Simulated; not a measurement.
## Band-structure calculation of Zn3RhN

- system: Zn3RhN (Pm-3m, 5 atoms in the cell)
- method: DFT with PBEsol, PAW plane waves, no spin polarisation

The structure is a generated one, with these elements put on the sites of a known structure type; it need not be a known phase. Figures and captions count atoms from 1; the log counts them from 0 in places.

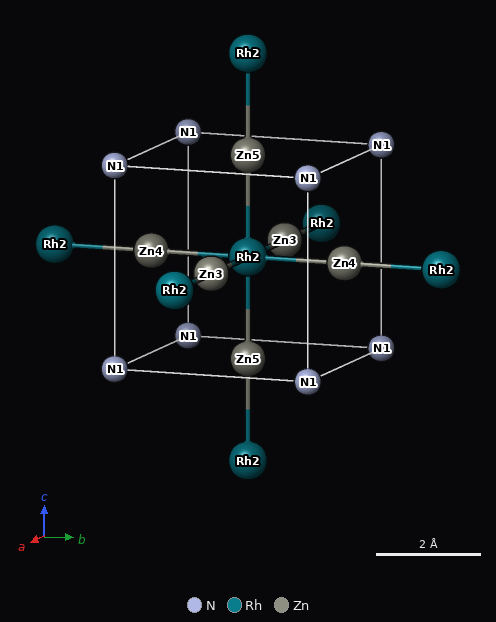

Fig. 1: The structure (ball-and-stick view of the cell of the calculation, seen slightly off an axis; bonded neighbours outside the cell are drawn too; atoms are numbered from 1 in the order of the input).

## Input
```yaml
crystal:
  lattice:
    - [3.985492, 0.0, 0.0]
    - [0.0, 3.985492, 0.0]
    - [0.0, 0.0, 3.985492]
  atoms:
    - { symbol: "N", position: [0.0, 0.0, 0.0] }
    - { symbol: Rh, position: [0.5, 0.5, 0.5] }
    - { symbol: Zn, position: [0.0, 0.5, 0.5] }
    - { symbol: Zn, position: [0.5, 0.0, 0.5] }
    - { symbol: Zn, position: [0.5, 0.5, 0.0] }
  symmetry: { tolerance: 0.0003 }
kpoints:
  mp_grid: { grid: [7, 7, 7], shift: [0, 0, 0] }
  band_path:
    path:
      - [0.0, 0.0, 0.0]
      - [0.0, 0.5, 0.0]
      - [0.5, 0.5, 0.0]
      - [0.0, 0.0, 0.0]
      - [0.5, 0.5, 0.5]
      - [0.0, 0.5, 0.0]
    npoints: 10
magnetization:
  spin_polarized: false
scf:
  occupations: { method: tetrahedron }
  lower_state_search: "off"
  max_iter: 200
hamiltonian:
  pseudopotentials: { kind: paw }
  xc: pbesol
basis:
  ecutwfc: 420
  fft_grid_basis: typed
output:
  forces: true
  stress: true
  eigenvalues: true
  bader: true
  populations: true
  elf: true
  write_potential: true
  volumetric_format: npy
  dos:
    e_range: [-12, 8]
    de: 0.05
    projected: { site_lists: { "N": ["N"], Rh: [Rh], Zn: [Zn] } }
checkpoint:
  read: saved_state
```

Machine: 1 thread of an x86-64 CPU, shared host.

## Output
```
Warning: output.forces, output.stress, relax.cell or npt_langevin: where a Kohn–Sham band that disperses or a degenerate level is filled in part under the method tetrahedron, the forces or the stress that this run publishes need not agree with its energy (scf.occupations.method in the input reference, under Limitations); prefer a smearing scheme for the forces or the stress
Warning: checkpoint.read: basis.xc_grid differs: saved 1, current 2 (points along each axis for each point of the dense box; where the key is left out runs that use forces, runs that use the stress, dielectric runs by a finite field, finite-displacement phonons, runs of phonons.displacement_patterns under a GGA or a meta-GGA, phonons by method: dfpt, dielectric runs by the response, runs on support functions, runs on PAW files under a meta-GGA or a hybrid on one, runs at kind: all_electron or under a hybrid on a GGA, runs under a text's formulas of a gradient, and runs on PAW files that evaluate rPW86 or Becke's exchange or LYP's correlation can take a finer level, which can go by the root key accuracy; a number is taken as typed: the saved number, typed, holds this deck to the state's level, where the deck is accepted there); the SCF iterates at this deck's level from the saved density; a trajectory continued from that state goes on on another energy surface; basis.xc_grid: 1, typed and accepted, keeps it on the saved one
Engine: dft, x86_64-unknown-linux-gnu
Pseudopotentials: kind: paw
Pseudopotential: N, paw, valence charge 5, recommended cutoff 420 eV (normal), N.paw
Pseudopotential: Rh, paw, valence charge 17, recommended cutoff 420 eV (normal), Rh.paw
Pseudopotential: Zn, paw, valence charge 12, recommended cutoff 420 eV (normal), Zn.paw
Functional definition: PBEsol
  exchange = pbesol_x
  correlation = pbesol_c
Crystal: 5 atoms, lattice volume = 63.306 Å³
Basis set: ecut = 420 eV, 1237 PW (Γ), exchange–correlation on 54×54×54 points (8 copies of the dense FFT grid, shifted against one another)
Bands: 35, of which v1, the nominal top of the filled ones, is band 29 counted from 1 (28 counted from 0)
Symmetry: 48 space group operations
Space group: Pm-3m (ITA 221), of the structure as read, at distance tolerance 1.2e-3 Å
k-points: 20 of 343
Non-local potential: N, projectors of the file, l = 0: 2, l = 1: 2, l = 2: 1
Non-local potential: Rh, projectors of the file, l = 0: 3, l = 1: 2, l = 2: 2, l = 3: 1
Non-local potential: Zn, projectors of the file, l = 0: 2, l = 1: 2, l = 2: 3, l = 3: 1
PAW form: soft (Blöchl's): semilocal exchange-correlation on the pseudo side does not see the compensation charge
PAW frozen core: N, regenerated for the run's functional, and the local potential with it (the file was generated under x = pbe(κ = 0.804, μ = 0.2195149727645171), c = pbe(β = 0.06672455060314922))
PAW frozen core: Rh, regenerated for the run's functional, and the local potential with it (the file was generated under x = pbe(κ = 0.804, μ = 0.2195149727645171), c = pbe(β = 0.06672455060314922))
PAW frozen core: Zn, regenerated for the run's functional, and the local potential with it (the file was generated under x = pbe(κ = 0.804, μ = 0.2195149727645171), c = pbe(β = 0.06672455060314922))
PAW one-centre angular grid: N, 110 points (default); XC on 64 Gauss nodes
PAW one-centre angular grid: Rh, 590 points (default); XC on 64 Gauss nodes
PAW one-centre angular grid: Zn, 590 points (default); XC on 64 Gauss nodes
Initial density: read from a saved state, or passed on in memory by an earlier SCF of this step, an earlier step, the calling program or the single point that the run made first
Initial wavefunctions: pseudopotential atomic-orbital guess
Functional: x = pbesol(κ = 0.804, μ = 0.12345679012345678), c = pbesol(β = 0.046)
iter 1 solved again at ethr=6.58e-6 eV; its pass at ethr=3.10e-3 eV (dr2=3.82e-3 eV) is discarded
SCF iter   1: F=—  HF=-16546.587784 eV  |F-HF|=—  |Δ(HF+E_count)|=         —  Δρ=2.35e-3  dr2=3.64e-3  ethr=6.58e-6  ⟨swp⟩=2.6  Hψ=4370  notcnv=0
preconditioner: auto → Kerker (q_TF=auto, 2.689 Å⁻¹)  [metal: no gap  n_scr=18 (ndim 8)  ℏωp=33.0 eV  f_vac=0.000]
SCF iter   2: F=—  HF=-16546.587257 eV  |F-HF|=—  |Δ(HF+E_count)|=   5.27e-4  Δρ=8.71e-4  dr2=3.10e-4  ethr=6.28e-6  ⟨swp⟩=2.1  Hψ=1057  notcnv=0
SCF iter   3: F=—  HF=-16546.587432 eV  |F-HF|=—  |Δ(HF+E_count)|=   1.75e-4  Δρ=4.66e-4  dr2=7.78e-5  ethr=5.34e-7  ⟨swp⟩=2.0  Hψ=1319  notcnv=0
SCF iter   4: F=—  HF=-16546.587722 eV  |F-HF|=—  |Δ(HF+E_count)|=   2.91e-4  Δρ=2.37e-4  dr2=2.87e-5  ethr=1.34e-7  ⟨swp⟩=2.0  Hψ=871  notcnv=0
SCF iter   5: F=—  HF=-16546.587754 eV  |F-HF|=—  |Δ(HF+E_count)|=   3.21e-5  Δρ=7.28e-5  dr2=3.19e-6  ethr=4.95e-8  ⟨swp⟩=2.9  Hψ=1242  notcnv=0
SCF iter   6: F=—  HF=-16546.587750 eV  |F-HF|=—  |Δ(HF+E_count)|=   4.70e-6  Δρ=3.25e-5  dr2=6.64e-7  ethr=5.50e-9  ⟨swp⟩=2.0  Hψ=1300  notcnv=0
SCF iter   7: F=-16546.587749 eV  HF=-16546.587749 eV  |F-HF|=2.38e-8  |Δ(HF+E_count)|=   1.06e-7  Δρ=1.26e-5  dr2=8.62e-8  ethr=1.72e-10  ⟨swp⟩=6.3  Hψ=4869  notcnv=0
SCF 1 converged in 7 iterations: F = -16546.587749 eV  dr2 = 8.62e-8
  greatest PAW one-centre occupation: 1.000 electrons in one spin orbital (limit 2), on the Rh atom at site 1 (counted from 0), in its partial waves of l = 1
```

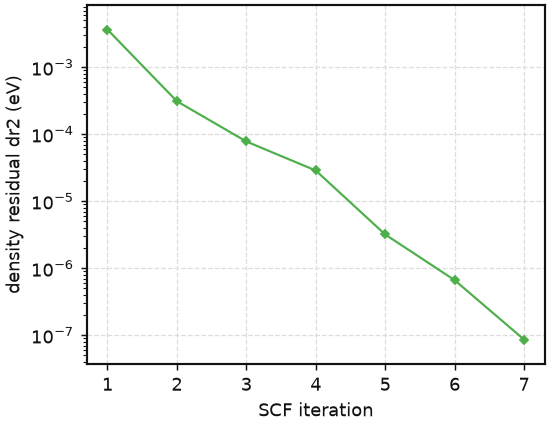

Fig. 2: Convergence of the self-consistent field: density residual dr2 against the SCF iteration. The residual falls at every step.

```
NSCF: frozen V_eff on 51 k-points
SCF converged after 7 iterations
Stability not checked: this state was not tested for a lower state beside it, because cold or Methfessel-Paxton smearing, or corrected tetrahedra, fill the levels in a way that the test cannot read (fill_not_monotonic; see scf.lower_state_search)
Free energy (F): -16546.587749 eV
Harris-Foulkes:  -16546.587749 eV  (|F-HF|=2.38e-8)
Internal energy: -16546.587799 eV  (E = F + TS)
E sigma→0 (E₀):  -16546.587749 eV
Entropy (-TS):   0.000050 eV (0.010 meV/atom)
Fermi energy:    12.699058 eV
--- Per-component energies (eV) ---
  E_band       = 9.637778
  E_kinetic    = 1121.517471
  E_local      = -7926.682263  (includes V_loc(G=0)·N_el)
  E_nonlocal   = 2267.637692
  E_hartree    = 3273.941995
  E_xc         = -696.089986
  E_vxc        = -522.677233  (∫ρ·V_xc dr)
  E_paw        = -9019.457816  (= ΣΔE_a)
  E_vpaw       = -1478.042682  (= ΣTr[D̂ρ^β])
  E_aug_tail   = -0.000004  (compensation charges beyond the density's cutoff)
  E_ewald      = -5570.151253
  E_core_change = 2.696363  (= ΣΔE_core)
  E_smearing   = 0.000050  (= −TS)
  E_closure    = 0.000000  (closes the sum)
  Σ components = -16546.587749   (vs F -16546.587749, Δ=0.00e0)
--- Forces (eV/Å), atoms counted from 1 ---
  atom   1  N      0.00000000    -0.00000000     0.00000000
  atom   2  Rh     0.00000000     0.00000000    -0.00000000
  atom   3  Zn     0.00000000    -0.00000000     0.00000000
  atom   4  Zn     0.00000000    -0.00000000    -0.00000000
  atom   5  Zn     0.00000000    -0.00000000    -0.00000000
  max |Σ_I F_I| component: 1.98e-28 eV/Å
--- Stress (GPa, compression-positive) ---
       83.243818       0.000000       0.000000
        0.000000      83.243818       0.000000
        0.000000       0.000000      83.243818
  P = ⅓ Tr σ = 83.2438 GPa (832.438 kbar)
--- Band table (eV; the first three rows and the last of 20) ---
  k-point 0: bands = ["-65.3042", "-33.5645", "-33.5645", "-33.5645", "-0.1398", "3.3160", "3.3160", "3.8249", "3.8249", "3.8249", "4.2333", "5.6277", "5.6277", "6.1259", "6.1259", "6.1259", "6.1577", "6.1577", "6.1577", "6.4583", "6.7887", "10.0857", "10.0857", "10.7054", "10.7054", "10.7054", "11.9564", "11.9564", "11.9564", "16.0241", "16.0241", "16.0241", "18.9777", "18.9777", "21.2345"]
  k-point 1: bands = ["-65.3038", "-33.5759", "-33.5647", "-33.5647", "-0.0639", "3.3226", "3.4989", "3.8348", "3.9241", "3.9241", "4.3220", "5.6228", "5.6700", "6.0688", "6.0688", "6.1172", "6.1184", "6.1184", "6.1577", "6.4311", "6.6689", "9.5610", "10.1013", "10.7122", "10.7122", "11.1824", "11.9099", "11.9099", "11.9511", "15.1708", "16.0035", "16.0035", "18.6279", "19.6273", "21.1978"]
  k-point 2: bands = ["-65.3028", "-33.6015", "-33.5653", "-33.5653", "0.1185", "3.3372", "3.7366", "3.8575", "4.1879", "4.1879", "4.7869", "5.5657", "5.7813", "5.8412", "5.8412", "6.0907", "6.0907", "6.0972", "6.1578", "6.3546", "6.4358", "9.1308", "10.1389", "10.6067", "10.6067", "11.2287", "11.9392", "11.9984", "11.9984", "13.9031", "15.7995", "15.7995", "17.9539", "20.8168", "21.2821"]
  k-point 19: bands = ["-65.2976", "-33.6248", "-33.6247", "-33.6247", "0.5711", "5.0301", "5.1154", "5.1154", "5.4502", "5.4502", "5.4752", "5.4752", "5.5553", "5.5851", "5.9585", "6.1600", "6.1600", "6.2522", "6.2522", "6.3110", "7.5689", "7.7720", "7.7720", "9.0435", "9.0435", "9.7336", "11.4064", "11.4064", "11.5735", "12.2552", "12.2552", "13.1199", "18.8644", "19.0348", "19.0348"]
--- Löwdin populations: 5 sites ---
  site symbol       q [e]
     0      N      6.0142
     1     Rh     18.4350
     2     Zn     10.9781
     3     Zn     10.9781
     4     Zn     10.9781
  spilling = 0.010629 (of n_electrons = 58.000000)
--- Bader charges: 5 sites ---
  site symbol  charge [e]  shift [e]
     0      N     -0.7843     0.0000
     1     Rh     -1.0169     0.0599
     2     Zn      0.6004     0.0200
     3     Zn      0.6004     0.0200
     4     Zn      0.6004     0.0200
  estimated error of the sums over rays = 1.2e-3 e
```

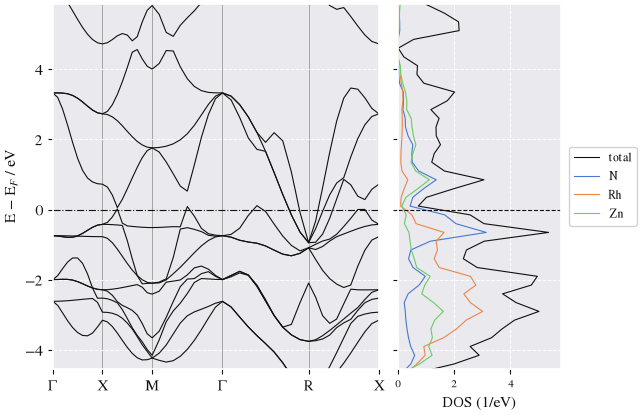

Fig. 3: Band structure along Γ–X–M–Γ–R–X and density of states (projected on Löwdin-orthogonalised atomic shells), with energies from the Fermi level. Bands cross the Fermi level: a metal at this level of theory.

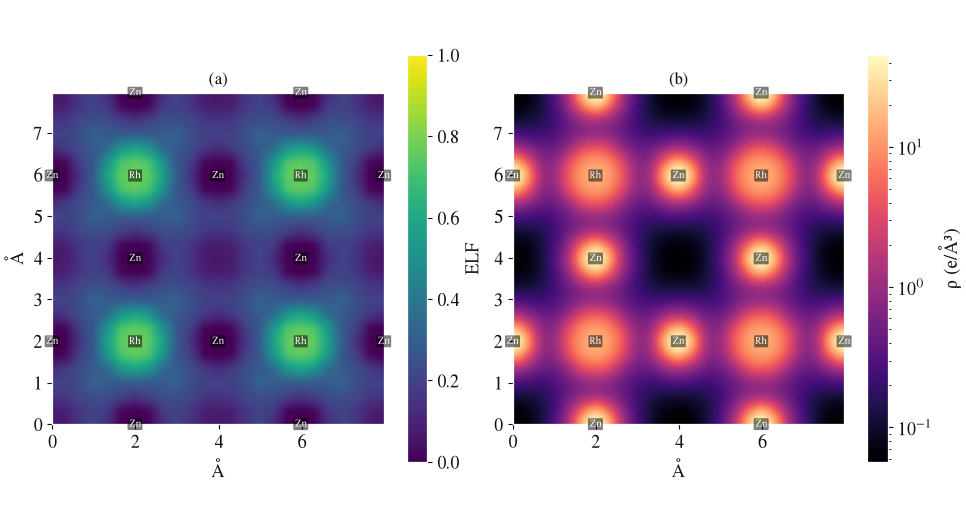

Fig. 4: (a) electron localisation function; (b) valence pseudo-density on the plane of lattice vectors 2 and 3 of the input at fractional height 0.500 along vector 1, 2 × 2 cells, interpolated from points about 0.3 Å apart. The plane passes within 0.2 Å of Rh and Zn sites. The density in this plane falls to 0.057 e/Å³ at its lowest. The fields are smooth PAW fields, not the true ones close to the nuclei.

## Key numbers

```csv
quantity,value
outcome,converged
space group (tolerance 0.01 Å),Pm-3m (221)
electrons treated,58
free energy,−16546.5877 eV
Fermi energy,12.699 eV
pressure,83.24 GPa
electronic character,metal
largest force (length of the vector),under 0.001 eV/Å
wall time,95 s
peak memory,0.5 GiB
```

## Notes

Notes on the run: forces and stress from tetrahedron occupations may miss the slope of the energy. The cell is under a pressure of 83 GPa at this level, so it is not at its equilibrium volume.
